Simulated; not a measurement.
**Single-point calculation of Sr8Zr6B2O24**

Sr8Zr6B2O24 (defect cell, 40 atoms in the cell), computed with DFT, r2SCAN, PAW, plane waves.

Figures and captions count atoms from 1; the log counts them from 0 in places.

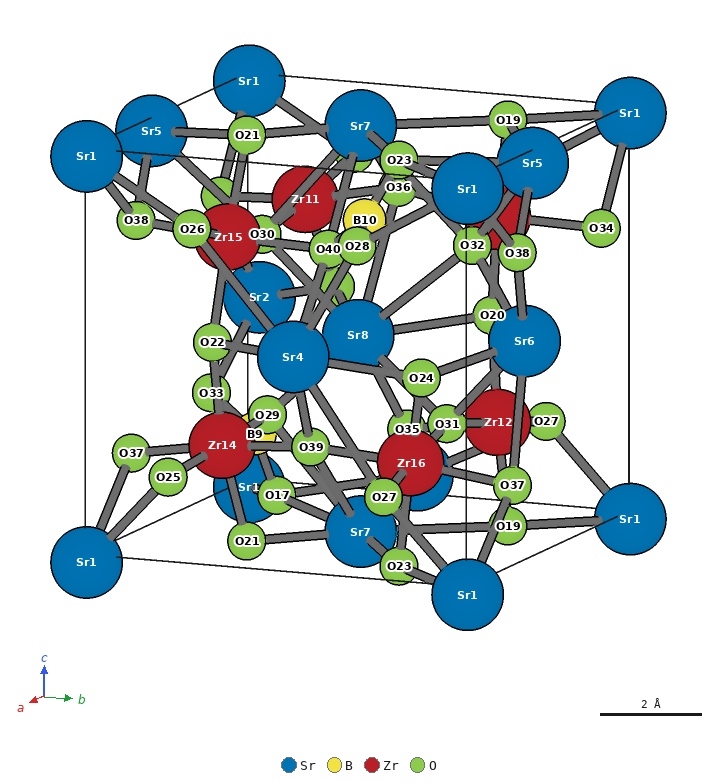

**Figure 1.** The structure as given in the input (ball-and-stick view of the cell of the calculation, seen slightly off an axis; atoms are numbered from 1 in the order of the input).

**Input**
```yaml
crystal:
  lattice:
    - [8.260000, 0.000000, 0.000000]
    - [0.000000, 8.260000, 0.000000]
    - [0.000000, 0.000000, 8.260000]
  atoms:
    - { symbol: Sr, position: [0.986544, 0.997895, 0.977637] }
    - { symbol: Sr, position: [0.030579, 0.043515, 0.456261] }
    - { symbol: Sr, position: [0.037651, 0.460894, 0.052634] }
    - { symbol: Sr, position: [0.964300, 0.530544, 0.521905] }
    - { symbol: Sr, position: [0.527683, 0.972515, 0.953104] }
    - { symbol: Sr, position: [0.572282, 0.970441, 0.522916] }
    - { symbol: Sr, position: [0.481580, 0.501797, 0.999635] }
    - { symbol: Sr, position: [0.420447, 0.468939, 0.469146] }
    - { symbol: B, position: [0.348555, 0.167423, 0.189771] }
    - { symbol: B, position: [0.814951, 0.654094, 0.840791] }
    - { symbol: Zr, position: [0.234917, 0.250721, 0.751877] }
    - { symbol: Zr, position: [0.258979, 0.765877, 0.248185] }
    - { symbol: Zr, position: [0.233687, 0.754622, 0.749841] }
    - { symbol: Zr, position: [0.741271, 0.248663, 0.240484] }
    - { symbol: Zr, position: [0.743824, 0.263987, 0.754964] }
    - { symbol: Zr, position: [0.757594, 0.750187, 0.240621] }
    - { symbol: O, position: [0.303513, 0.205225, 0.032347] }
    - { symbol: O, position: [0.179594, 0.306796, 0.531306] }
    - { symbol: O, position: [0.276763, 0.800243, 0.999093] }
    - { symbol: O, position: [0.203029, 0.727130, 0.498596] }
    - { symbol: O, position: [0.688171, 0.290575, 0.998064] }
    - { symbol: O, position: [0.769865, 0.235593, 0.498141] }
    - { symbol: O, position: [0.733408, 0.709296, 0.977982] }
    - { symbol: O, position: [0.819445, 0.804978, 0.465064] }
    - { symbol: O, position: [0.970083, 0.204716, 0.201130] }
    - { symbol: O, position: [0.989177, 0.275071, 0.821677] }
    - { symbol: O, position: [0.010078, 0.786968, 0.205938] }
    - { symbol: O, position: [0.972965, 0.701823, 0.810702] }
    - { symbol: O, position: [0.473370, 0.253274, 0.266059] }
    - { symbol: O, position: [0.486175, 0.244744, 0.712242] }
    - { symbol: O, position: [0.511448, 0.740114, 0.289876] }
    - { symbol: O, position: [0.465324, 0.787804, 0.723964] }
    - { symbol: O, position: [0.292924, 0.029277, 0.268894] }
    - { symbol: O, position: [0.182369, 0.005164, 0.730948] }
    - { symbol: O, position: [0.266174, 0.530442, 0.214610] }
    - { symbol: O, position: [0.256345, 0.503018, 0.805287] }
    - { symbol: O, position: [0.711104, 0.997669, 0.195569] }
    - { symbol: O, position: [0.751665, 0.027461, 0.778619] }
    - { symbol: O, position: [0.786121, 0.500325, 0.264535] }
    - { symbol: O, position: [0.749209, 0.530352, 0.747166] }
  symmetry: { detect: false }
kpoints:
  mp_grid: { grid: [1, 1, 1], shift: [0.25, 0.25, 0.25] }
hamiltonian:
  xc: r2scan
scf:
  occupations: { method: fermi_dirac, width: 0.01 }
output:
  forces: true
  eigenvalues: true
  populations: true
  eigenstates: { kpoints: [[0.25, 0.25, 0.25]], e_range: [-6.0, 6.0], localisation: true }
```

Run on 8 threads of Intel Xeon, 14 GiB of memory available, shared host.

Launched with:
```bash
dft run in.yaml --threads 8 --pin off --max-ram 13300MiB --runs-dir r --events-out ev --progress --plain
```

**What the program printed**
```
Pseudopotentials: kind: paw
Functional definition: r2SCAN
  parameter k0 = 0.174
  parameter k1 = 0.065
  parameter a1 = 4.9479
  exchange = r2scan_x(k0 = k0, k1 = k1, a1 = a1)
  correlation = r2scan_c
Crystal: 40 atoms, lattice volume = 563.560 Å³
Basis set: ecut = 500 eV, 14243 PW (Γ), exchange–correlation on 256×256×256 points (64 copies of the dense FFT grid, shifted against one another)
Bands: 191, of which v1, the nominal top of the filled ones, is band 151 counted from 1 (150 counted from 0)
Symmetry: 1 space group operations
k-points: 1
Non-local potential: Sr, projectors of the file, l = 0: 3, l = 1: 2, l = 2: 2
Non-local potential: B, projectors of the file, l = 0: 2, l = 1: 2, l = 2: 1
Non-local potential: Zr, projectors of the file, l = 0: 3, l = 1: 2, l = 2: 2, l = 3: 2
Non-local potential: O, projectors of the file, l = 0: 2, l = 1: 2, l = 2: 1
PAW form: soft (Blöchl's): semilocal exchange-correlation on the pseudo side does not see the compensation charge
PAW frozen core: Sr, regenerated for the run's functional (the file was generated under x = pbe(κ = 0.804, μ = 0.2195149727645171), c = pbe(β = 0.06672455060314922))
PAW frozen core: B, regenerated for the run's functional (the file was generated under x = pbe(κ = 0.804, μ = 0.2195149727645171), c = pbe(β = 0.06672455060314922))
PAW frozen core: Zr, regenerated for the run's functional (the file was generated under x = pbe(κ = 0.804, μ = 0.2195149727645171), c = pbe(β = 0.06672455060314922))
PAW frozen core: O, regenerated for the run's functional (the file was generated under x = pbe(κ = 0.804, μ = 0.2195149727645171), c = pbe(β = 0.06672455060314922))
PAW one-centre angular grid: Sr, 302 points (default); XC on 160 Gauss nodes
PAW one-centre angular grid: B, 302 points (default); XC on 160 Gauss nodes
PAW one-centre angular grid: Zr, 590 points (default); XC on 160 Gauss nodes
PAW one-centre angular grid: O, 302 points (default); XC on 160 Gauss nodes
Initial density: superposition of atomic densities (neutral atoms: chi_scale 0, normalization atom), corrected by the library's trained network
Initial wavefunctions: pseudopotential atomic-orbital guess
Functional: x = r2scan, c = r2scan; τ floored in thin density (d = 2e-4 eV/Å³)
SCF iter   1: F=—  HF=-67636.070150 eV  |F-HF|=—  |Δ(HF+E_count)|=         —  Δρ=2.87e-2  dr2=6.66e0  dr2_τ=2.29e0  ethr=1.77e-3  ⟨swp⟩=8.0  Hψ=879  notcnv=0  defer=17
preconditioner: auto → Resta (q_TF=auto, 2.459 Å⁻¹)  ε∞=3.4  [insulator: Δε(μ)=0.238 eV  Ē_g=16.883 eV  σ=0.010 eV  W_gap=1.00  n_scr=146 (ndim 8)  ℏωp=25.9 eV  f_vac=0.023  D(μ)=0.00/eV (n_scr^D=0)  ε∞_Penn≈3.4]
SCF iter   2: F=—  HF=-67638.350702 eV  |F-HF|=—  |Δ(HF+E_count)|=    2.28e0  Δρ=4.08e-2  dr2=1.15e1  dr2_τ=1.05e0  ethr=1.77e-3  ⟨swp⟩=3.0  Hψ=346  notcnv=0  defer=35
preconditioner: auto → LDOS  [insulator: Δε(μ)=0.056 eV  Ē_g=14.370 eV  σ=0.010 eV  W_gap=0.89  n_scr=146 (ndim 8)  ℏωp=24.1 eV  f_vac=0.023  D(μ)=21.24/eV (n_scr^D=170)  ε∞_Penn≈3.8  β→1.0]
SCF iter   3: F=—  HF=-67637.206906 eV  |F-HF|=—  |Δ(HF+E_count)|=    1.14e0  Δρ=2.62e-2  dr2=5.64e0  dr2_τ=1.12e-1  ethr=1.77e-3  ⟨swp⟩=2.0  Hψ=338  notcnv=0  defer=33
SCF iter   4: F=—  HF=-67636.686843 eV  |F-HF|=—  |Δ(HF+E_count)|=   5.20e-1  Δρ=8.67e-3  dr2=5.47e-1  dr2_τ=3.87e-2  ethr=1.77e-3  ⟨swp⟩=2.0  Hψ=164  notcnv=0  defer=33
SCF iter   5: F=—  HF=-67636.671981 eV  |F-HF|=—  |Δ(HF+E_count)|=   1.49e-2  Δρ=8.50e-3  dr2=6.02e-1  dr2_τ=1.62e-2  ethr=1.81e-4  ⟨swp⟩=2.0  Hψ=225  notcnv=0  defer=33
SCF iter   6: F=—  HF=-67636.671317 eV  |F-HF|=—  |Δ(HF+E_count)|=   6.64e-4  Δρ=8.93e-3  dr2=5.54e-1  dr2_τ=3.06e-2  ethr=1.81e-4  ⟨swp⟩=2.0  Hψ=164  notcnv=0  defer=33
SCF iter   7: F=—  HF=-67636.660725 eV  |F-HF|=—  |Δ(HF+E_count)|=   1.06e-2  Δρ=7.63e-3  dr2=4.35e-1  dr2_τ=5.08e-3  ethr=1.81e-4  ⟨swp⟩=1.0  Hψ=158  notcnv=0  defer=33
SCF iter   8: F=—  HF=-67636.643243 eV  |F-HF|=—  |Δ(HF+E_count)|=   1.75e-2  Δρ=2.81e-3  dr2=6.33e-2  dr2_τ=1.17e-3  ethr=1.44e-4  ⟨swp⟩=1.0  Hψ=158  notcnv=0  defer=33
SCF iter   9: F=—  HF=-67636.638741 eV  |F-HF|=—  |Δ(HF+E_count)|=   4.50e-3  Δρ=1.11e-3  dr2=1.00e-2  dr2_τ=2.98e-4  ethr=2.09e-5  ⟨swp⟩=3.0  Hψ=228  notcnv=0  defer=33
SCF iter  10: F=—  HF=-67636.638276 eV  |F-HF|=—  |Δ(HF+E_count)|=   4.65e-4  Δρ=1.31e-3  dr2=1.45e-2  dr2_τ=3.34e-4  ethr=3.32e-6  ⟨swp⟩=2.0  Hψ=164  notcnv=0  defer=33
SCF iter  11: F=—  HF=-67636.638259 eV  |F-HF|=—  |Δ(HF+E_count)|=   1.63e-5  Δρ=1.75e-3  dr2=2.59e-2  dr2_τ=9.02e-4  ethr=3.32e-6  ⟨swp⟩=1.0  Hψ=158  notcnv=0  defer=33
SCF iter  12: F=—  HF=-67636.637511 eV  |F-HF|=—  |Δ(HF+E_count)|=   7.49e-4  Δρ=5.03e-4  dr2=1.89e-3  dr2_τ=1.07e-4  ethr=3.32e-6  ⟨swp⟩=1.0  Hψ=158  notcnv=0  defer=33
SCF iter  13: F=—  HF=-67636.637367 eV  |F-HF|=—  |Δ(HF+E_count)|=   1.43e-4  Δρ=4.06e-4  dr2=1.32e-3  dr2_τ=3.15e-5  ethr=6.27e-7  ⟨swp⟩=2.0  Hψ=161  notcnv=0  defer=33
SCF iter  14: F=—  HF=-67636.637286 eV  |F-HF|=—  |Δ(HF+E_count)|=   8.13e-5  Δρ=2.67e-4  dr2=6.27e-4  dr2_τ=2.18e-5  ethr=4.38e-7  ⟨swp⟩=2.0  Hψ=159  notcnv=0  defer=33
SCF iter  15: F=—  HF=-67636.637230 eV  |F-HF|=—  |Δ(HF+E_count)|=   5.56e-5  Δρ=2.12e-4  dr2=3.93e-4  dr2_τ=7.55e-6  ethr=2.08e-7  ⟨swp⟩=2.0  Hψ=172  notcnv=0  defer=33
SCF iter  16: F=—  HF=-67636.637213 eV  |F-HF|=—  |Δ(HF+E_count)|=   1.75e-5  Δρ=8.36e-5  dr2=5.86e-5  dr2_τ=1.17e-6  ethr=1.30e-7  ⟨swp⟩=2.0  Hψ=164  notcnv=0  defer=33
SCF iter  17: F=—  HF=-67636.638462 eV  |F-HF|=—  |Δ(HF+E_count)|=   1.25e-3  Δρ=5.79e-5  dr2=2.72e-5  dr2_τ=4.56e-7  ethr=1.94e-8  ⟨swp⟩=2.0  Hψ=192  notcnv=0  defer=33
SCF iter  18: F=—  HF=-67636.638461 eV  |F-HF|=—  |Δ(HF+E_count)|=   1.14e-6  Δρ=4.36e-5  dr2=1.60e-5  dr2_τ=3.71e-7  ethr=8.99e-9  ⟨swp⟩=2.0  Hψ=162  notcnv=0  defer=33
SCF iter  19: F=—  HF=-67636.638460 eV  |F-HF|=—  |Δ(HF+E_count)|=   1.54e-6  Δρ=2.67e-5  dr2=5.87e-6  dr2_τ=1.25e-7  ethr=5.31e-9  ⟨swp⟩=2.0  Hψ=172  notcnv=0  defer=33
SCF iter  20: F=—  HF=-67636.638459 eV  |F-HF|=—  |Δ(HF+E_count)|=   3.89e-7  Δρ=1.88e-5  dr2=3.05e-6  dr2_τ=8.36e-8  ethr=1.94e-9  ⟨swp⟩=2.0  Hψ=240  notcnv=0  defer=33
SCF iter  21: F=—  HF=-67636.638459 eV  |F-HF|=—  |Δ(HF+E_count)|=   2.74e-7  Δρ=1.21e-5  dr2=1.33e-6  dr2_τ=2.62e-8  ethr=1.01e-9  ⟨swp⟩=2.0  Hψ=281  notcnv=0  defer=33
SCF iter  22: F=—  HF=-67636.638459 eV  |F-HF|=—  |Δ(HF+E_count)|=   7.74e-8  Δρ=7.45e-6  dr2=4.73e-7  dr2_τ=1.40e-8  ethr=4.41e-10  ⟨swp⟩=1.0  Hψ=158  notcnv=0  defer=33
SCF iter  23: F=—  HF=-67636.638459 eV  |F-HF|=—  |Δ(HF+E_count)|=   3.68e-8  Δρ=4.99e-6  dr2=2.21e-7  dr2_τ=4.30e-9  ethr=1.57e-10  ⟨swp⟩=3.0  Hψ=296  notcnv=0  defer=33
SCF iter  24: F=—  HF=-67636.638459 eV  |F-HF|=—  |Δ(HF+E_count)|=   1.52e-8  Δρ=3.61e-6  dr2=1.18e-7  dr2_τ=2.86e-9  ethr=7.32e-11  ⟨swp⟩=2.0  Hψ=159  notcnv=0  defer=33
SCF iter  25: F=-67636.638459 eV  HF=-67636.638459 eV  |F-HF|=4.61e-8  |Δ(HF+E_count)|=   8.29e-9  Δρ=2.35e-6  dr2=5.13e-8  dr2_τ=1.10e-9  ethr=3.31e-11  ⟨swp⟩=16.0  Hψ=1148  notcnv=0
SCF 1 converged in 25 iterations: F = -67636.638459 eV  dr2 = 5.13e-8
  greatest PAW one-centre occupation: 0.991 electrons in one spin orbital (limit 2), on the Zr atom at site 15 (counted from 0), in its partial waves of l = 1
```

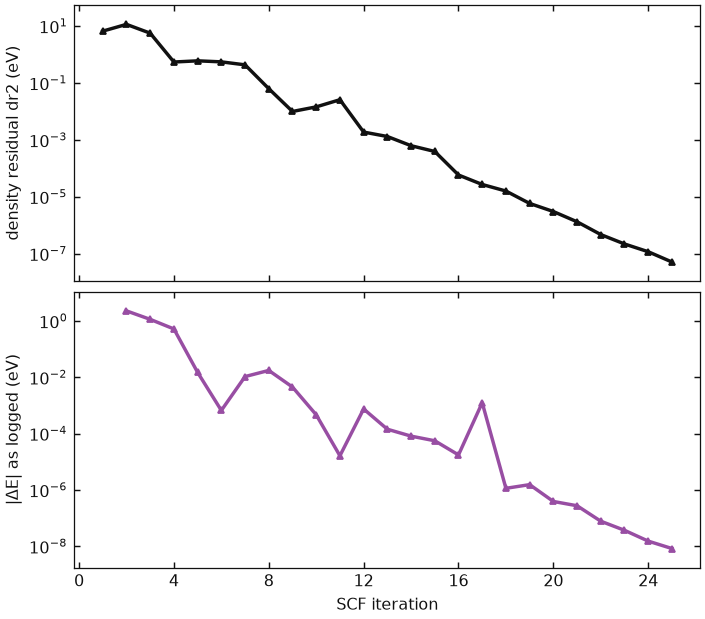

**Figure 2.** Convergence of the self-consistent field: density residual dr2 and size of the energy change against the SCF iteration. The residual falls almost steadily, with no more than small rises.

```
NSCF: frozen V_eff on 1 k-points
SCF converged after 25 iterations
Free energy (F): -67636.638459 eV
Harris-Foulkes:  -67636.638459 eV  (|F-HF|=4.61e-8)
Internal energy: -67636.618518 eV  (E = F + TS)
E sigma→0 (E₀):  -67636.628489 eV
Entropy (-TS):   -0.019940 eV (-0.499 meV/atom)
Fermi energy:    7.279346 eV
--- Per-component energies (eV) ---
  E_band       = -1633.314382
  E_kinetic    = 8318.613926
  E_local      = -17977.421103  (includes V_loc(G=0)·N_el)
  E_nonlocal   = 3222.099404
  E_hartree    = 5761.541698
  E_xc         = -4091.923023
  E_vxc        = -5346.053132  (∫ρ·V_xc dr)
  E_paw        = -43540.868264  (= ΣΔE_a)
  E_vpaw       = -1696.161790  (= ΣTr[D̂ρ^β])
  E_aug_tail   = 0.024437  (compensation charges beyond the density's cutoff)
  E_vtau       = 322.498089  (kinetic-family band-sum trace: ∫τ·v_τ [+ j·A + Jᵃ·Aᵃ] dr)
  E_ewald      = -19325.725385
  E_core_change = -2.960208  (= ΣΔE_core)
  E_smearing   = -0.019940  (= −TS)
  E_closure    = 0.000000  (closes the sum)
  Σ components = -67636.638459   (vs F -67636.638459, Δ=0.00e0)
--- Forces (eV/Å), atoms counted from 1 ---
  atom   1  Sr     0.03998818    -0.03529275    -0.00072555
  atom   2  Sr     0.01429907    -0.03601694     0.03043393
  atom   3  Sr    -0.01179923     0.03781106    -0.01632657
  atom   4  Sr     0.02048620    -0.05640734    -0.00946960
  atom   5  Sr    -0.04918356     0.04227206     0.04623728
  atom   6  Sr    -0.11746272     0.09420629    -0.07186668
  atom   7  Sr     0.04571095     0.03019957     0.00520456
  atom   8  Sr     0.15064691     0.04953999     0.08858554
  atom   9  B      0.01238833     0.00012174     0.03894141
  atom  10  B     -0.01831532    -0.00431553    -0.03795136
  atom  11  Zr     0.00133457     0.00523996    -0.00910196
  atom  12  Zr     0.02316995     0.03499524     0.03795489
  atom  13  Zr    -0.01909182     0.00629787    -0.04495092
  atom  14  Zr    -0.06799050     0.01102854     0.02623475
  atom  15  Zr     0.01398539     0.04509015    -0.02681092
  atom  16  Zr    -0.02822950    -0.03685152    -0.02276420
  atom  17  O      0.03493191    -0.05231930     0.20922609
  atom  18  O     -0.01942517    -0.03947491    -0.03863834
  atom  19  O     -0.00604947    -0.01593508     0.01013027
  atom  20  O      0.00935609     0.02348635    -0.00203993
  atom  21  O      0.02340250    -0.03316272    -0.00208305
  atom  22  O      0.01093625     0.02313002     0.00045308
  atom  23  O      0.12468596    -0.06451332    -0.22055553
  atom  24  O      0.02070538    -0.02348035     0.09392847
  atom  25  O      0.05654307     0.01678824     0.03048097
  atom  26  O     -0.01325399     0.01193733    -0.03559576
  atom  27  O     -0.02333237    -0.01669705    -0.00551021
  atom  28  O     -0.26899222    -0.05337007     0.07037413
  atom  29  O     -0.16547604    -0.12303566    -0.10526479
  atom  30  O      0.01748491    -0.02136746    -0.01105980
  atom  31  O      0.00879690    -0.02249059    -0.00846109
  atom  32  O      0.04823486    -0.11337649     0.00107238
  atom  33  O      0.08174250     0.20281983    -0.08978058
  atom  34  O      0.02778978    -0.03122391    -0.01281109
  atom  35  O     -0.03441459    -0.01589124     0.03586304
  atom  36  O     -0.01340166     0.00702147    -0.03800432
  atom  37  O      0.02177719    -0.00509465     0.02059802
  atom  38  O      0.06300933    -0.07363464    -0.06024662
  atom  39  O     -0.03140987     0.01063983     0.00222229
  atom  40  O      0.01633970     0.22127089     0.12200628
  max |Σ_I F_I| component: 8.22e-5 eV/Å
--- Band table (eV) ---
  k-point 0: bands = ["-41.0916", "-41.0763", "-41.0745", "-41.0444", "-41.0067", "-41.0060", "-26.2559", "-26.0667", "-26.0593", "-26.0280", "-25.9064", "-25.9002", "-25.8146", "-25.7562", "-18.8092", "-18.7793", "-18.7696", "-18.7553", "-18.7515", "-18.7386", "-18.7316", "-18.7153", "-18.7070", "-18.6882", "-18.6825", "-18.6568", "-18.5720", "-18.5460", "-18.5145", "-18.4856", "-18.4737", "-18.4604", "-12.1645", "-12.0454", "-10.8990", "-10.7737", "-10.7347", "-10.6632", "-10.0882", "-10.0245",
      "-9.9164", "-9.8257", "-9.7738", "-9.6435", "-9.4370", "-9.3842", "-9.3452", "-9.2806", "-9.2483", "-9.2139", "-9.1668", "-9.1371", "-9.0640", "-9.0074", "-8.9688", "-8.9522", "-7.6387", "-7.5832", "-7.5387", "-7.4776", "-7.4388", "-7.4064", "-7.3910", "-7.3656", "-7.3554", "-7.3182", "-7.2894", "-7.2664", "-7.2393", "-7.1905", "-7.1487", "-7.0992", "-7.0734", "-7.0307", "-6.9812", "-6.7779", "-6.7374", "-6.6949", "-6.6242", "-6.5773",
      "1.2982", "1.3889", "2.4746", "2.5729", "2.6465", "2.7086", "3.3521", "3.4614", "3.8317", "3.9569", "3.9936", "4.0406", "4.0715", "4.1463", "4.1867", "4.2757", "4.3476", "4.4609", "4.6168", "4.7116", "4.9065", "4.9361", "5.0083", "5.0603", "5.0849", "5.1119", "5.1625", "5.2653", "5.2738", "5.3344", "5.4085", "5.4432", "5.4913", "5.5616", "5.6496", "5.6566", "5.7182", "5.7854", "5.8223", "5.8848",
      "5.9140", "5.9866", "6.0129", "6.0410", "6.1015", "6.1383", "6.1915", "6.2163", "6.2860", "6.2928", "6.3679", "6.4239", "6.4860", "6.5159", "6.5778", "6.6406", "6.6604", "6.7080", "6.7452", "6.7611", "6.7852", "6.8213", "6.8482", "6.8995", "6.9427", "6.9898", "7.0489", "7.0967", "7.1683", "7.2214", "7.2648", "7.2937", "12.3003", "12.3989", "12.5041", "12.5705", "12.6186", "12.7231", "13.0211", "13.1528",
      "13.2063", "13.2551", "13.3449", "13.4123", "13.5266", "13.6826", "13.7473", "13.7894", "13.8876", "13.9598", "14.0824", "14.5317", "14.5575", "14.6614", "14.8117", "14.9108", "14.9507", "15.0507", "15.1424", "15.2313", "15.2507", "15.3388", "15.4474", "15.5040", "15.5507", "15.6388", "15.7231", "15.8230", "15.9149", "15.9324", "15.9743"]
--- Löwdin populations: 40 sites ---
  site symbol       q [e]
     0     Sr      8.2376
     1     Sr      8.2456
     2     Sr      8.2237
     3     Sr      8.2397
     4     Sr      8.2241
     5     Sr      8.2392
     6     Sr      8.2376
     7     Sr      8.2314
     8      B      2.4564
     9      B      2.4725
    10     Zr     10.6739
    11     Zr     10.6524
    12     Zr     10.6448
    13     Zr     10.6550
    14     Zr     10.6449
    15     Zr     10.6642
    16      O      6.7486
    17      O      6.9610
    18      O      6.8473
    19      O      6.9228
    20      O      6.8597
    21      O      6.9362
    22      O      6.7378
    23      O      6.8863
    24      O      6.9360
    25      O      6.8974
    26      O      6.8328
    27      O      6.7306
    28      O      6.7291
    29      O      6.9047
    30      O      6.8650
    31      O      6.8980
    32      O      6.7013
    33      O      6.9009
    34      O      6.9866
    35      O      6.9228
    36      O      6.8781
    37      O      6.9288
    38      O      6.9010
    39      O      6.7110
  spilling = 0.008719 (of n_electrons = 302.000000)
```

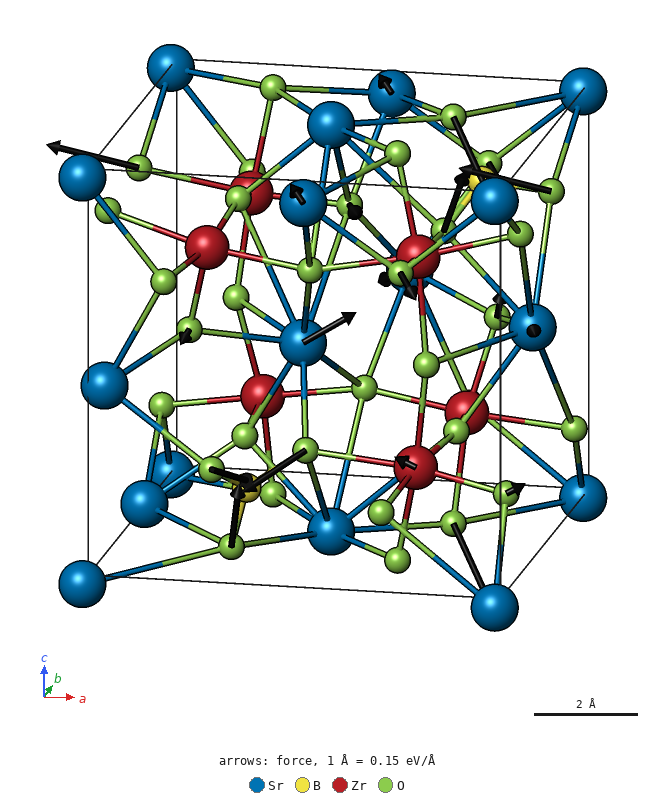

**Figure 3.** Forces on the atoms as black arrows (ball-and-stick view of the cell of the calculation, seen slightly off an axis); the smallest are left out. The largest act on O28 (0.28 eV/Å); O23 (0.26 eV/Å); O40 (0.25 eV/Å); O33 (0.24 eV/Å), among others. Atoms are counted from 1 in the order of the input and aren't labelled in the picture. 

**Results in brief**

| quantity | value |
| --- | --- |
| outcome | converged |
| electrons treated | 302 |
| free energy | −67636.6385 eV |
| Fermi energy | 7.279 eV |
| largest force (length of the vector) | 0.283 eV/Å |
| wall time | 17 s (CPU time 2 min) |
| peak memory | 2 GiB |

**Remarks**

The k-point mesh is coarse for a cell of this size, so the results may not be converged.
